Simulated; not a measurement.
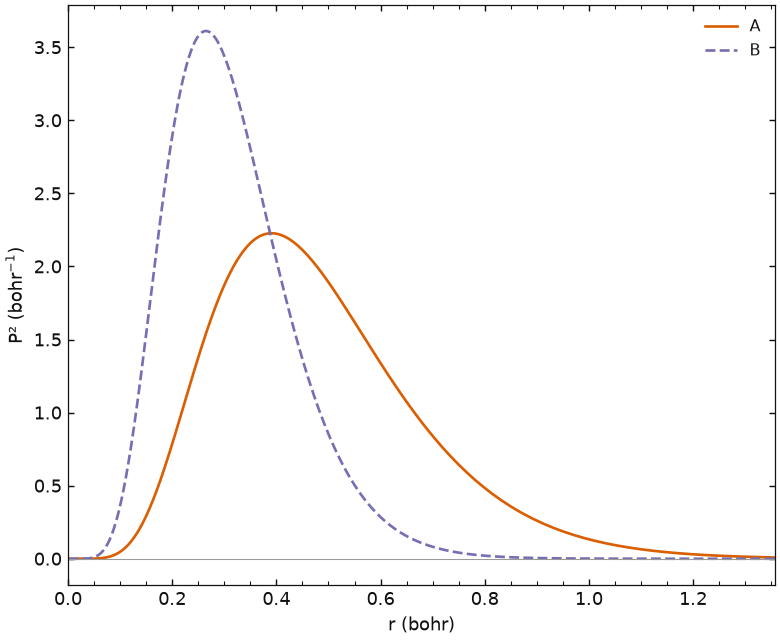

Two nuclei with the same 55 electrons, [Kr] 4d10 4f9 (high spin), were computed: Np³⁸⁺; Re²⁰⁺. All numbers are computed, not measured: scalar-relativistic Kohn-Sham, BLYP, spin-polarised, spherical densities, point nucleus (the in-house radial solver).

The plot shows P² of the 4f up orbital in both runs (large components where relativistic).

**Which curve belongs to which run?**

A is Re²⁰⁺ (⟨r⟩ = 0.485 bohr, eigenvalue −533.8 eV); B is Np³⁸⁺ (⟨r⟩ = 0.314 bohr, eigenvalue −1676 eV). The larger nuclear charge pulls the orbital in.

Time and hardware: of two timed runs behind this, the shorter took 0.26 s of wall time and the longer 0.27 s, on one thread (processor not recorded).
